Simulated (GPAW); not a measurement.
# Screening of a field by B/Pt(100)

How does B/Pt(100) screen a perpendicular field?

Calculated with GPAW 26.7.0; GPAW, PAW setups; slab in vacuum, relaxation, in the first sound run; inputs show where later runs differ.

## 1. Starting point

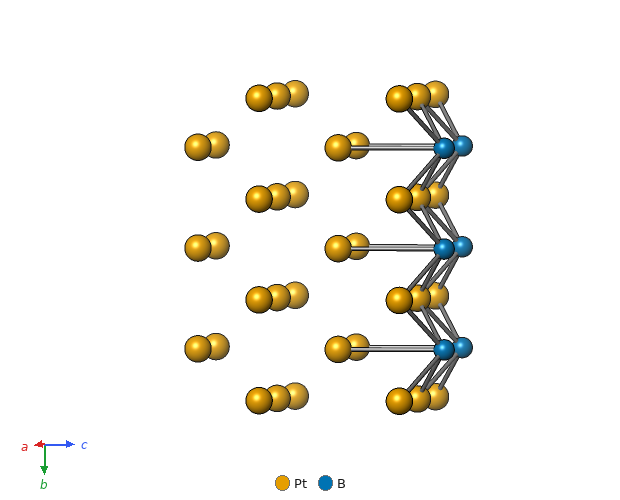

The cell as given, from the side, with the c axis across the page (platinum orange, boron blue). 2×3×1 cells are drawn. Some periodic images of atoms are drawn too.

The cell holds 5 atoms: 4 Pt and 1 B. Its edges and angles: a = 2.772 Å, b = 2.772 Å, c = 20.879 Å, α = 90.0°, β = 90.0°, γ = 90.0°. Vacuum lies along c.

Structure file:

```
Pt B
1.0
     2.77186    0.00000    0.00000
     0.00000    2.77186    0.00000
     0.00000    0.00000   20.87920
Pt B
4 1
Direct
  0.50000 0.50000 0.33526
  0.00000 0.00000 0.42914
  0.50000 0.50000 0.52301
  0.00000 0.00000 0.61688
  0.50000 0.50000 0.66474
```

## 2. Relaxing the atoms

Forces are removed first; all later runs use this geometry. The lowest 2 atoms are held at bulk positions and keep their forces.

Input file run.py:

```python
import json
import numpy as np
from ase import Atoms
from ase.constraints import FixAtoms
from ase.optimize import BFGS
from gpaw import GPAW, PW

slab = Atoms(
    ['Pt', 'Pt', 'Pt', 'Pt', 'B'],
    positions=[
        [1.38593, 1.38593, 7.00000],
        [0.00000, 0.00000, 8.96000],
        [1.38593, 1.38593, 10.92000],
        [0.00000, 0.00000, 12.88000],
        [1.38593, 1.38593, 13.87920]],
    cell=[[2.77186, 0.0, 0.0], [0.0, 2.77186, 0.0], [0.0, 0.0, 20.8792]],
    pbc=[True, True, False])

slab.calc = GPAW(mode=PW(500), xc='PBE', kpts={'size': (11, 11, 1), 'gamma': True},
                 occupations={'name': 'fermi-dirac', 'width': 0.1}, nbands='200%',
                 convergence={'density': 1e-05}, maxiter=200,
                 poissonsolver={'dipolelayer': 'xy'},
                 symmetry={'tolerance': 1e-3, 'extra_ids': [1, 1, 0, 0, 0]}, txt='slab.txt')
result = {}
slab.set_constraint(FixAtoms([0, 1]))
path = []
opt = BFGS(slab, maxstep=0.2)
opt.attach(lambda: path.append((slab.get_potential_energy(), slab.positions.tolist(), slab.get_forces().tolist())))
result['relaxed'] = bool(opt.run(fmax=0.03, steps=40))
result['path'] = path
energy = slab.get_potential_energy()
fermi = slab.calc.get_fermi_level()
v = slab.calc.get_electrostatic_potential().mean((0, 1)) - fermi
n = slab.calc.get_pseudo_density().mean((0, 1))
L = slab.cell[2, 2]
z = np.arange(len(v)) * L / len(v)
low, high = slab.positions[:, 2].min(), slab.positions[:, 2].max()
below, above = np.interp([low - 4.8, high + 4.8], z, v)
slopes = [np.interp(x, z, np.gradient(v, z)) for x in (low - 4.8, high + 4.8)]
eps = np.array([[slab.calc.get_eigenvalues(k, s) for k in range(len(slab.calc.get_ibz_k_points()))]
                for s in range(slab.calc.get_number_of_spins())]) - fermi
top, bottom = eps[eps < 0].max(), eps[eps > 0].min()
dipole = slab.get_dipole_moment()[2]
print(f'energy {energy:.4f} eV, Fermi level {fermi:.4f} eV, dipole {dipole:.5f} e A')
print(f'potential 4.8 A off the faces, from the Fermi level: lower {below:.4f} eV, upper {above:.4f} eV')
print(f'slope of the potential there: lower {slopes[0]:.5f}, upper {slopes[1]:.5f} eV/A')
print(f'nearest levels on the mesh: {top:.4f} and {bottom:.4f} eV')
print('magnetic moment', round(slab.get_magnetic_moment(), 3))
result.update(energy=energy, fermi=fermi, dipole=dipole, below=below, above=above, slopes=slopes, edges=[top, bottom],
              z=z.tolist(), v=v.tolist(), n=n.tolist(), positions=slab.positions.tolist(),
              forces=slab.get_forces(apply_constraint=False).tolist(), moments=slab.get_magnetic_moments().tolist())
json.dump(result, open('result.json', 'w'))
```

On the command line:

```
$ OMP_NUM_THREADS=1 OPENBLAS_NUM_THREADS=1 python run.py
```

What it wrote:

```text
Step          Energy          fmax
BFGS:    0      -29.897561        2.993545
BFGS:    1      -30.050390        2.339848
BFGS:    2      -30.293070        0.783653
BFGS:    3      -30.301062        0.683478
BFGS:    4      -30.326697        0.171589
BFGS:    5      -30.327507        0.186199
BFGS:    6      -30.330148        0.199815
BFGS:    7      -30.333786        0.189513
BFGS:    8      -30.338595        0.191433
BFGS:    9      -30.341325        0.109125
BFGS:   10      -30.342050        0.026645
energy -30.2441 eV, Fermi level 2.3133 eV, dipole 0.07119 e A
potential 4.8 A off the faces, from the Fermi level: lower 5.6357 eV, upper 3.9628 eV
slope of the potential there: lower -0.00027, upper 0.00012 eV/A
nearest levels on the mesh: -0.0218 and 0.0083 eV
magnetic moment 0.0
```

It took 25 min on 1 thread of Arm Neoverse V2, shared host; peak memory 0.28 GiB.

Step by step:

```csv
step,energy less that of the first step (eV),largest force (eV/Å)
1,0.0000,2.9935
2,-0.1540,2.3398
3,-0.3979,0.7837
4,-0.4063,0.6835
5,-0.4348,0.1716
6,-0.4358,0.1862
7,-0.4388,0.1998
8,-0.4426,0.1895
9,-0.4471,0.1914
10,-0.4492,0.1091
11,-0.4494,0.0266
```

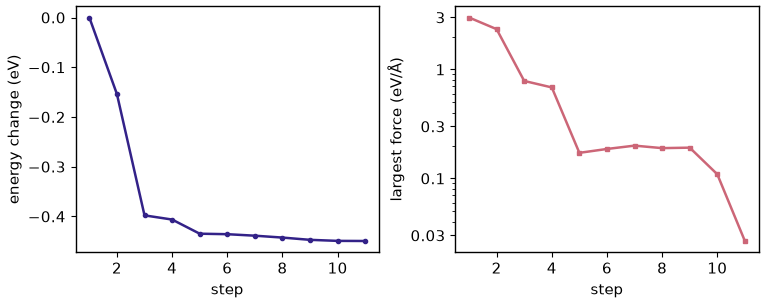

Energy and largest force along the relaxation.

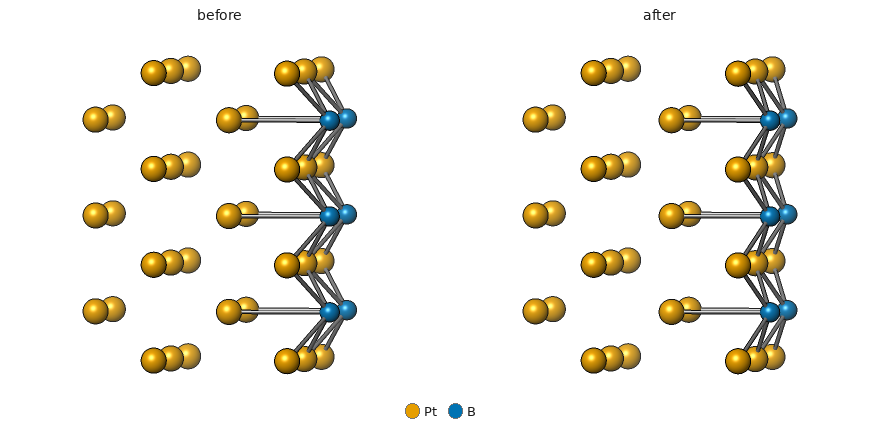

The structure before and after the relaxation, drawn at the same scale.

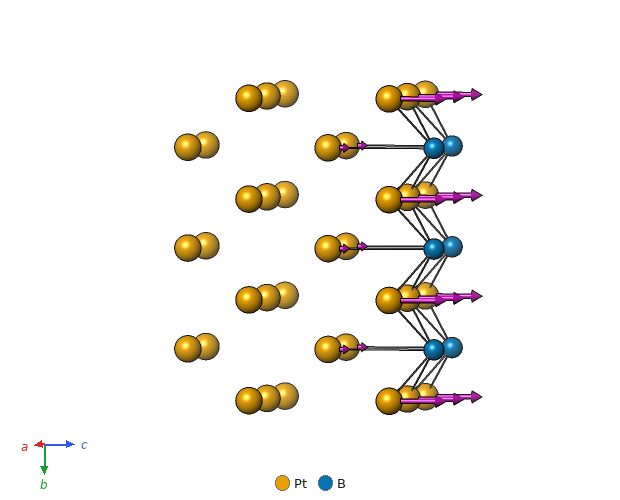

Displacements in the relaxation, exaggerated; the longest in the cell stands for 0.32 Å. 2×3×1 cells are drawn. Some periodic images of atoms are drawn too.

The atoms that moved most (Å):

```csv
atom,dx,dy,dz,length
Pt4,0.000,0.000,0.322,0.322
Pt3,0.000,0.000,0.077,0.077
B5,0.000,0.000,0.011,0.011
```

The relaxed structure:

```
Pt B
1.0
     2.77186    0.00000    0.00000
     0.00000    2.77186    0.00000
     0.00000    0.00000   20.87920
Pt B
4 1
Cartesian
  1.3859 1.3859 7.0000
  0.0000 0.0000 8.9600
  1.3859 1.3859 10.9972
  0.0000 0.0000 13.2022
  1.3859 1.3859 13.8901
```

This step gave:

- dipole along the normal: 0.07119 e·Å
- levels nearest the Fermi level on the mesh: -0.02183, 0.008305 eV from the Fermi level
- upper work function: 3.963 eV
- lower work function: 5.636 eV

The electrostatic potential energy of an electron (without an applied field's), less the Fermi level, planar mean oscillates, so the rows of the table below give means over windows of 2 Å about each position, cut where the curve ends. Its maxima inside the range that stand out by 2 % of the span (Å: eV): 1.4: 5.64, 7.9: -2.56, 10.0: -1.87, 12.1: -1.03. Its minima: 7.0: -22.3, 9.0: -22.8, 11.0: -22.7, 13.2: -27.4.

The electrostatic potential energy of an electron (without an applied field's), less the Fermi level, planar mean by z; means over each step:

```csv
z (Å),"electrostatic potential energy of an electron (without an applied field's), less the Fermi level, planar mean (eV)"
0,5.48
2,5.64
4,5.59
6,-3.05
8,-12.0
10,-11.2
12,-9.92
14,-13.5
16,3.73
18,3.96
20,4.01
```

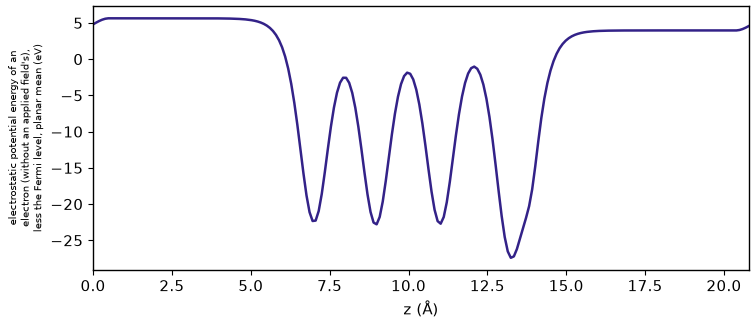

Electrostatic potential energy of an electron (without an applied field's), less the Fermi level, planar mean against z.

The pseudo valence density, planar mean oscillates, so the rows of the table below give means over windows of 2.13 Å about each position, cut where the curve ends. Its maxima inside the range that stand out by 2 % of the span (Å: e/Å³): 7.0: 2.08, 8.9: 2.07, 11.0: 2.10, 13.1: 2.16. Its minima: 7.9: 0.431, 10.1: 0.387, 12.2: 0.313.

Pseudo valence density, planar mean against z; means over each step:

```csv
z (Å),"pseudo valence density, planar mean (e/Å³)"
1.06,0
3.19,2.3e-4
5.32,0.0973
7.46,1.03
9.58,1.03
11.71,0.948
13.84,0.973
15.97,0.0134
18.11,3.0e-5
```

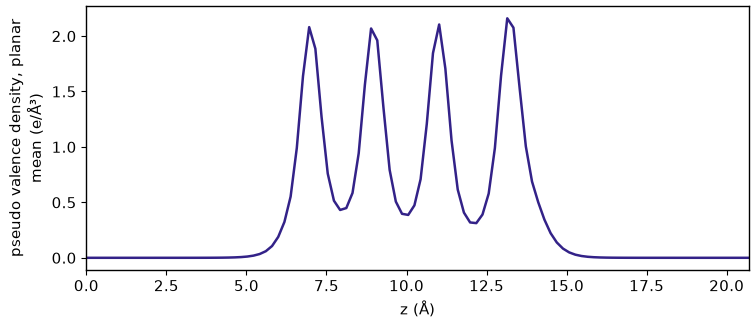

Pseudo valence density, planar mean against z.

The relaxation lowered the energy of the cell by 0.449 eV (energies extrapolated to zero smearing; the optimiser's log prints free energies). The largest force left on a free atom is 0.027 eV/Å.

## 3. The slab's potential

The work function is the vacuum plateau of the electrostatic potential less the Fermi level; a dipole layer lets the two faces have plateaus of their own.

This step: GPAW, PAW setups; slab in vacuum (GPAW 26.7.0).

Changes to run.py since step 2:

```diff
@@ -3,4 +3,2 @@
 from ase import Atoms
-from ase.constraints import FixAtoms
-from ase.optimize import BFGS
 from gpaw import GPAW, PW
@@ -12,5 +10,5 @@
         [0.00000, 0.00000, 8.96000],
-        [1.38593, 1.38593, 10.92000],
-        [0.00000, 0.00000, 12.88000],
-        [1.38593, 1.38593, 13.87920]],
+        [1.38593, 1.38593, 10.99716],
+        [-0.00000, 0.00000, 13.20218],
+        [1.38593, 1.38593, 13.89012]],
     cell=[[2.77186, 0.0, 0.0], [0.0, 2.77186, 0.0], [0.0, 0.0, 20.8792]],
@@ -22,10 +20,4 @@
                  poissonsolver={'dipolelayer': 'xy'},
-                 symmetry={'tolerance': 1e-3, 'extra_ids': [1, 1, 0, 0, 0]}, txt='slab.txt')
+                 symmetry={'tolerance': 1e-3}, txt='slab.txt')
 result = {}
-slab.set_constraint(FixAtoms([0, 1]))
-path = []
-opt = BFGS(slab, maxstep=0.2)
-opt.attach(lambda: path.append((slab.get_potential_energy(), slab.positions.tolist(), slab.get_forces().tolist())))
-result['relaxed'] = bool(opt.run(fmax=0.03, steps=40))
-result['path'] = path
 energy = slab.get_potential_energy()
```

What it wrote:

```text
energy -30.2441 eV, Fermi level 2.3133 eV, dipole 0.07108 e A
potential 4.8 A off the faces, from the Fermi level: lower 5.6358 eV, upper 3.9628 eV
slope of the potential there: lower -0.00025, upper 0.00009 eV/A
nearest levels on the mesh: -0.0218 and 0.0083 eV
magnetic moment 0.0
```

Run time: 3 min. Hardware: 1 thread; peak memory 0.28 GiB.

This step gave:

| Quantity | Value |
| --- | --- |
| dipole along the normal | 0.07108 e·Å |
| levels nearest the Fermi level on the mesh | -0.02182, 0.008311 eV from the Fermi level |

The electrostatic potential energy of an electron (without an applied field's), less the Fermi level, planar mean oscillates, so the rows of the table below give means over windows of 2 Å about each position, cut where the curve ends. Its maxima inside the range that stand out by 2 % of the span (Å: eV): 1.6: 5.64, 7.9: -2.56, 10.0: -1.87, 12.1: -1.03. Its minima: 7.0: -22.3, 9.0: -22.8, 11.0: -22.7, 13.2: -27.4.

Table of electrostatic potential energy of an electron (without an applied field's), less the Fermi level, planar mean by z; means over each step:

```csv
z (Å),"electrostatic potential energy of an electron (without an applied field's), less the Fermi level, planar mean (eV)"
0,5.48
2,5.64
4,5.59
6,-3.05
8,-12.0
10,-11.2
12,-9.92
14,-13.5
16,3.73
18,3.96
20,4.01
```

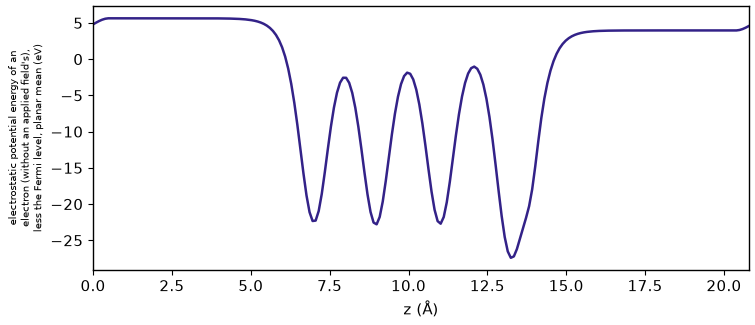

Electrostatic potential energy of an electron (without an applied field's), less the Fermi level, planar mean, plotted against z.

The pseudo valence density, planar mean oscillates, so the rows of the table below give means over windows of 2.13 Å about each position, cut where the curve ends. Its maxima inside the range that stand out by 2 % of the span (Å: e/Å³): 7.0: 2.08, 8.9: 2.07, 11.0: 2.10, 13.1: 2.16. Its minima: 7.9: 0.431, 10.1: 0.387, 12.2: 0.313.

The pseudo valence density, planar mean by z; means over each step:

```csv
z (Å),"pseudo valence density, planar mean (e/Å³)"
1.06,0
3.19,2.3e-4
5.32,0.0973
7.46,1.03
9.58,1.03
11.71,0.948
13.84,0.973
15.97,0.0134
18.11,3.0e-5
```

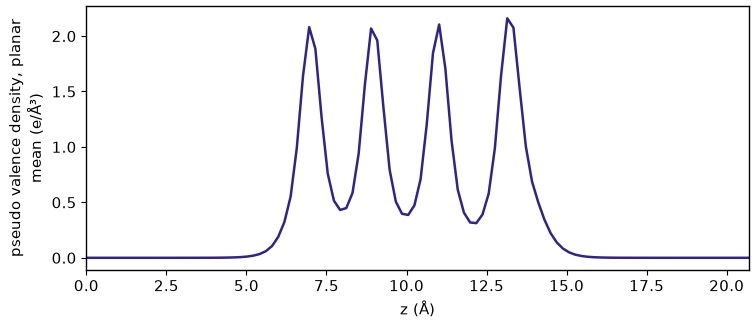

Pseudo valence density, planar mean, plotted against z.

Force by atom:

```csv
atom,x (eV/Å),y (eV/Å),z (eV/Å),size
Pt1,0.0000,0.0000,-0.0684,0.0684
Pt2,0.0000,0.0000,0.0951,0.0951
Pt3,0.0000,0.0000,-0.0265,0.0265
Pt4,0.0000,0.0000,-0.0026,0.0026
B5,0.0000,0.0000,0.0034,0.0034
```

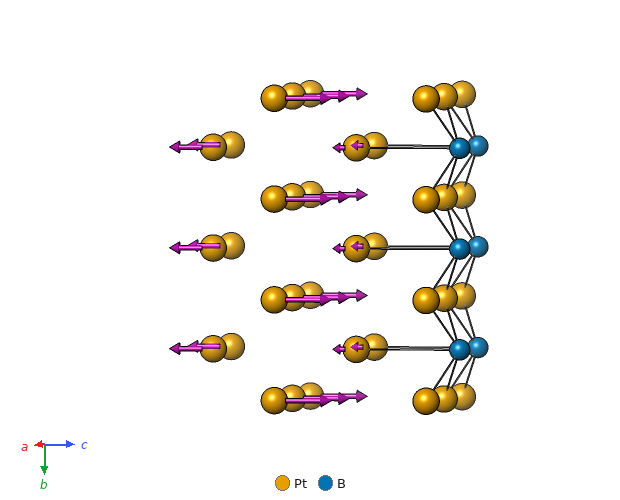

Force as arrows, the longest 0.0951 eV/Å. 2×3×1 cells are drawn. Some periodic images of atoms are drawn too.

The potential is flat to 2.5e-4 eV/Å where it is read, so the vacuum is wide enough.

## 4. Field on

A uniform field along the normal polarises the slab; the atoms stay fixed, so this is the electronic response alone.

Changes to run.py since step 3:

```diff
@@ -4,2 +4,3 @@
 from gpaw import GPAW, PW
+from gpaw.external import ConstantElectricField
 
@@ -20,2 +21,3 @@
                  poissonsolver={'dipolelayer': 'xy'},
+                 external=ConstantElectricField(-0.2, [0, 0, 1]),
                  symmetry={'tolerance': 1e-3}, txt='slab.txt')
```

What it wrote:

```text
energy -30.2378 eV, Fermi level 2.3325 eV, dipole -0.01041 e A
potential 4.8 A off the faces, from the Fermi level: lower 4.6427 eV, upper 4.8878 eV
slope of the potential there: lower -0.00013, upper 0.00017 eV/A
nearest levels on the mesh: -0.0214 and 0.0091 eV
magnetic moment 0.0
```

It took 8.5 min on 1 thread; peak memory 0.55 GiB.

Numbers from this step:

```
dipole along the normal                                         : -0.01041 e·Å
levels nearest the Fermi level on the mesh                      : -0.02138, 0.009111 eV from the Fermi level
potential below the slab, the applied field's own ramp left out : 4.643 eV from the Fermi level
potential above the slab, the applied field's own ramp left out : 4.888 eV from the Fermi level
```

The electrostatic potential energy of an electron (without an applied field's), less the Fermi level, planar mean oscillates, so the rows of the table below give means over windows of 2 Å about each position, cut where the curve ends. Its maxima inside the range that stand out by 2 % of the span (Å: eV): 8.0: -3.06, 10.0: -1.96, 12.1: -0.703. Its minima: 7.0: -23.0, 9.0: -23.1, 11.0: -22.6, 13.2: -26.9.

The electrostatic potential energy of an electron (without an applied field's), less the Fermi level, planar mean by z; means over each step:

```csv
z (Å),"electrostatic potential energy of an electron (without an applied field's), less the Fermi level, planar mean (eV)"
0,4.67
2,4.64
4,4.60
6,-3.91
8,-12.5
10,-11.3
12,-9.61
14,-12.8
16,4.64
18,4.89
20,4.88
```

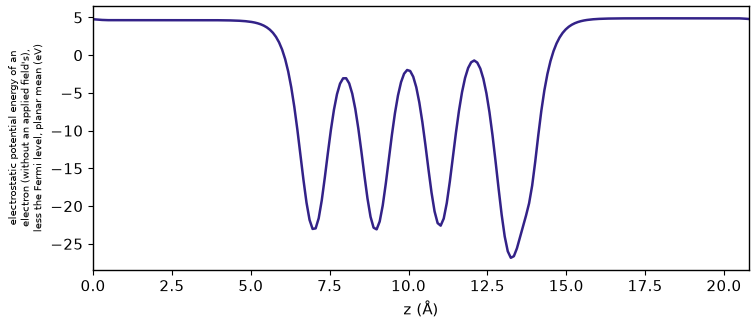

Electrostatic potential energy of an electron (without an applied field's), less the Fermi level, planar mean against z.

Force by atom:

```csv
atom,x (eV/Å),y (eV/Å),z (eV/Å),size
Pt1,0.0000,0.0000,-0.0678,0.0678
Pt2,0.0000,0.0000,0.0951,0.0951
Pt3,0.0000,0.0000,-0.0265,0.0265
Pt4,0.0000,0.0000,0.0068,0.0068
B5,0.0000,0.0000,-0.0068,0.0068
```

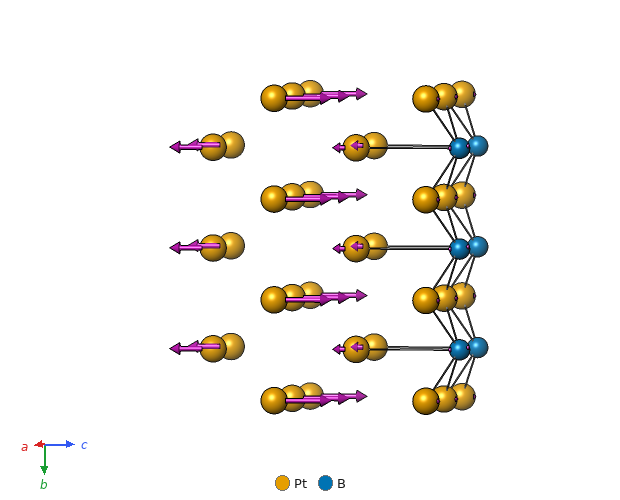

Force as arrows, the longest 0.0951 eV/Å. 2×3×1 cells are drawn. Some periodic images of atoms are drawn too.

The dipole is now -0.0104 e Å, against 0.071 in the run without a field.

[end of part 1 of 2]

[Logs are printed without paths, hosts, clocks, repeated set-up lines and the standing remarks that a program may print on its own settings, such as how far it seeks lower states.]

[Hosts, paths, dates, database ids (printed as entryN), source tags and the programs' standing remarks are cut or masked in the printed files.]
